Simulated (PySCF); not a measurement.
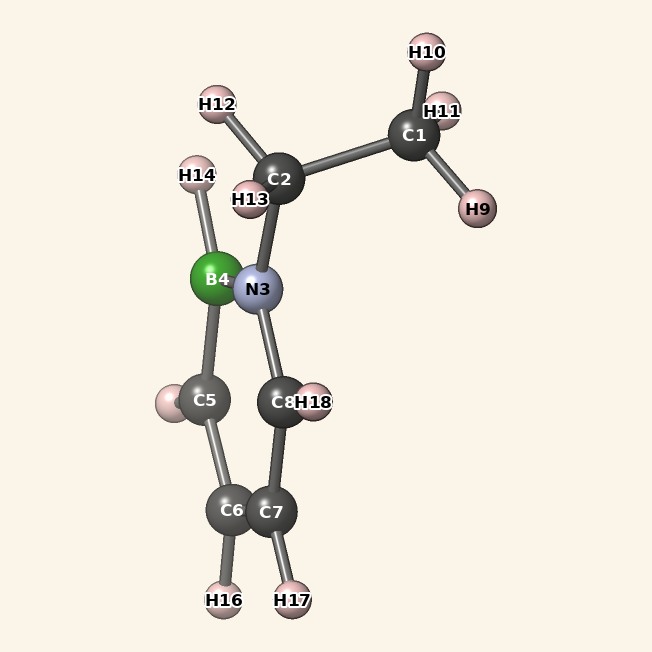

B4 lies behind N3. The molecule seen a little off the N3–B4 bond, N3 in front. Atoms fade into the background with distance from the viewer. The geometry was computed by an optimisation with PBE0-D3(BJ)/def2-SVP. No frequency run is at hand to confirm it as a minimum.

Question: What is the torsion angle C2–N3–B4–C5? The sign is positive where the front bond must turn clockwise to cover the back bond.

Answer: 177°, antiperiplanar (anti).

Time and hardware: the PBE0-D3(BJ)/def2-SVP geometry optimisation behind this (18 atoms in its input) took 88 s (wall time) on one thread (processor not recorded).
